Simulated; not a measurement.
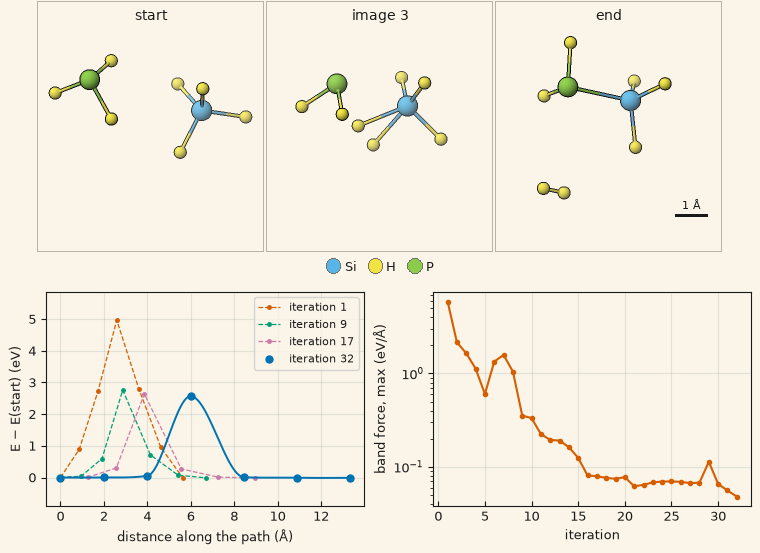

NEB run on SiPH7, made up at the start of SiH$_{4}$ and PH3. Images are numbered from 0 (start) to 6 (end). The plot follows the band through its iterations. A ball-and-stick model, seen at a tilt.

These are results of an electronic-structure code, RKS PBE-D4/cc-pVDZ, not measurements. Settings: 5 movable images; climbing image; force threshold 0.05 eV/Å; iteration limit 60; starting path through a guess of the saddle point.

**How did the profile develop, and is the result final?**

The result is final at these settings. The band converged in 32 iterations. The largest component of the band force went from 5.9 to 0.048 eV/Å. The climbing image converged on the top of the path. Its vibrational analysis gives one imaginary mode (1452i cm⁻¹), as a transition state must have. The first iteration put the highest image at 4.97 eV. The barrier is about 2.57 eV in both directions, with image 3 at the top; the ends have nearly the same energy.

Limits of the set-up: the start holds two separate molecules, 2.9 Å apart at their closest, whose relative position is a soft coordinate.

Wall time of the runs: PBE-D4/cc-pVDZ vibrational analysis, 62 s; PBE-D4/cc-pVDZ path search (9 atoms), 4.4 min. They ran on one thread of Arm Neoverse V1. The times give a sense of scale, and aren't a controlled comparison. The hosts were shared, and the program was a development build.
